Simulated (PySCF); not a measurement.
Single-point calculation of C$_{2}$H$_{6}$OSSi

C$_{2}$H$_{6}$OSSi, SMILES CC(=S)O[SiH3], computed with MP2/cc-pVDZ, RHF (PySCF 2.14.0).

The geometry comes from this level: GFN2-xTB.

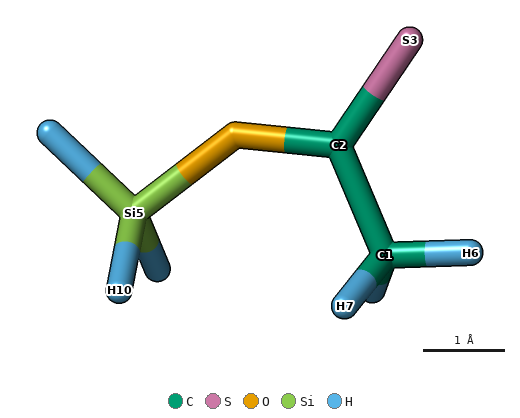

Fig. 1: The structure (stick view, seen at a tilt; atoms are numbered from 1 in the order of the input).

The input (job.py)
```python
from pyscf import gto, scf, mp

system = gto.M(
    atom='''
C    0.533710  -0.638860  -1.252070
C   -0.213020   0.624590  -0.983620
S   -0.629700   1.663890  -2.161890
O   -0.538990   0.892150   0.264660
Si  -0.355400   0.198740   1.740400
H    0.735150  -0.737550  -2.314300
H    1.472790  -0.633400  -0.697860
H   -0.052790  -1.490930  -0.907180
H   -1.027950   1.188790   2.559720
H    1.072340   0.048770   2.020840
H   -0.996150  -1.116200   1.731300
''',
    basis='cc-pvdz',
    max_memory=1860,
    charge=0,
    verbose=3,
)

mf = scf.RHF(system)
mf.conv_tol = 1e-10
mf.kernel()

pt = mp.MP2(mf, frozen=13).run()
energy = pt.e_tot
print('E(%s) = %.9f' % ('MP2', energy))
```

Launch command:
```bash
OMP_NUM_THREADS=1 python job.py
```

Log
```
converged SCF energy = -840.571133646313
E(RMP2) = -841.256077615883  E_corr = -0.684943969569938
E(SCS-RMP2) = -841.248750674149  E_corr = -0.677617027835805
E(MP2) = -841.256077616
```

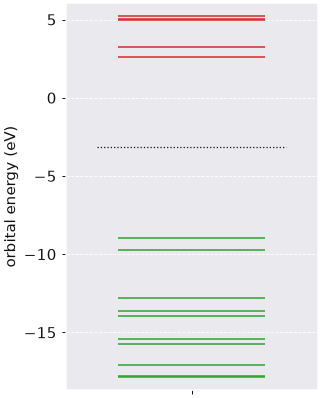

Fig. 2: Orbital energies near the frontier (SCF reference); the dotted line parts filled from empty levels, and levels within 0.02 eV of each other stand side by side. Highest filled −8.96 eV, lowest empty 2.63 eV, 11.59 eV apart.

Key numbers

- outcome: converged
- total energy: −841.256078 hartree
- SCF energy: −840.571134 hartree
- correlation energy: −0.684944 hartree
- basis functions: 108
- HOMO of the SCF reference: −8.96 eV
- LUMO of the SCF reference: 2.63 eV
- hardware: 1 thread of Arm Neoverse V1, 24 GiB of memory available, shared host
- wall time: 4.5 s
- peak memory: 0.31 GiB
